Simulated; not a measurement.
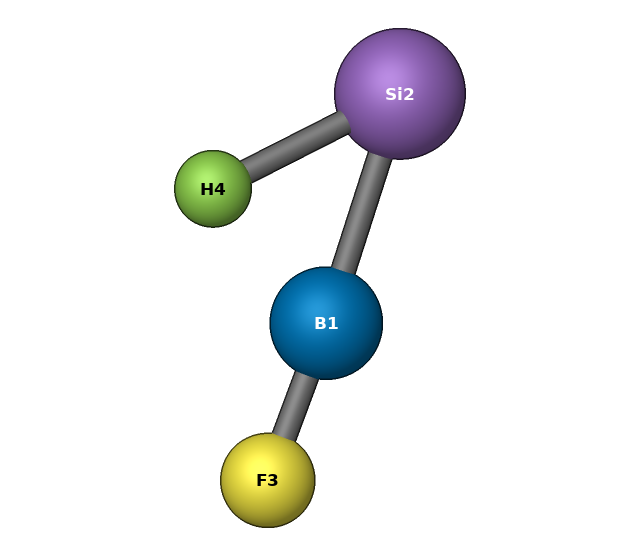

The questions are on Mulliken charges. The species is neutral and a spin doublet. The computed structure is the end point of a PBE0-D4/def2-TZVP optimisation. No frequency run is at hand to confirm it as a minimum. Properties computed with UKS PBE0-D4/def2-TZVP.

Give the Mulliken charges atom by atom.

| atom | value (e) |
| --- | --- |
| B1 | 0.26 |
| Si2 | −0.12 |
| F3 | −0.20 |
| H4 | 0.06 |

Mulliken values depend strongly on the basis set and can even reverse the polarity of a bond.

Timing: the PBE0-D4/def2-TZVP run behind this (4 atoms in its input) took 10 s of wall time on 2 threads of Arm Neoverse V2. The host was shared, so the time is rough. The program was a development build.
